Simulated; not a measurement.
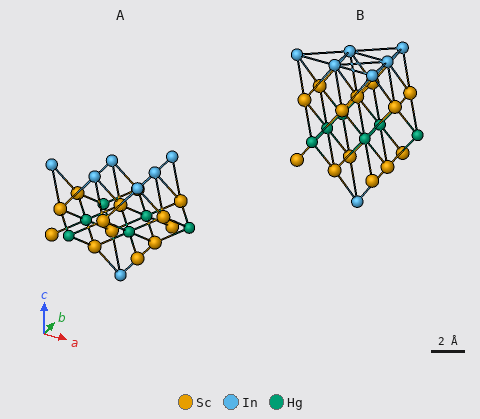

Two geometries of crystalline Sc2InHg (built on the layered alpha-NaFeO2 type) (coarse preliminary run), drawn at one scale. One is the start of a relaxation, the other its converged end. The picture is a ball-and-stick view of the atoms within 5.0 Å of the atom that moves most (axes of the conventional cell (3 times the calculation's cell)), seen slightly off an axis. Lengths and directions refer to the drawn axes.

Theory: DFT PBEsol, scalar-relativistic, plane waves, PAW. (plane-wave cutoff 420 eV; k-point mesh 6 × 6 × 6; occupations gaussian; smearing width 0.1 eV; no spin polarisation; cell and atoms relaxed; force threshold 0.04 eV/Å; at most 70 steps)

**Which of the two is the end point?**

Structure B is the relaxed one. Case: layered alpha-NaFeO2 type (R-3m, No. 166). The largest moves relative to the cell, 0.67 Å, are those of Sc atoms. Hg and In stay in place. The volume changes by +4.1 %, with a = b 3.857 → 3.383 Å (−12.3 %), c 20.359 → 27.546 Å (+35.3 %). Some distances before and after: Sc–Sc 3.168 → 4.810 Å, In–In 3.857 → 3.383 Å, Sc–Sc 3.857 → 3.383 Å, Hg–Sc 2.496 → 2.940 Å. Bond angles that change, for instance: Sc–Hg–Sc 101.2° → 70.2°, Sc–Hg–Sc 78.8° → 109.8°, Hg–Sc–Hg 101.2° → 70.2°. The space group stays R-3m (No. 166). Over 12 accepted moves (15 points after the start) the energy falls by 792 meV per atom. The largest force component goes from 4.1 to 0.032 eV/Å. The pressure goes from 21.41 to 0.12 GPa. The line search rejected the trial step at point 9 of the run. The SCF was repeated twice at an unchanged geometry on a basis and grid sized afresh for the cell, which shifted the energy by 27.0 meV per atom at most.

Timing: the PBEsol cell relaxation behind this (4 atoms in its input) took 82 s of wall time on one thread of virtual AMD Turin (Zen 5), with a peak memory of 0.48 GiB. Command: `dft run input.yaml --threads 1 --pin off --max-ram 2560MiB --backend cpu --events-out ev --progress --plain --runs-dir out`. The host was shared, so the time is rough. The program was a development build.
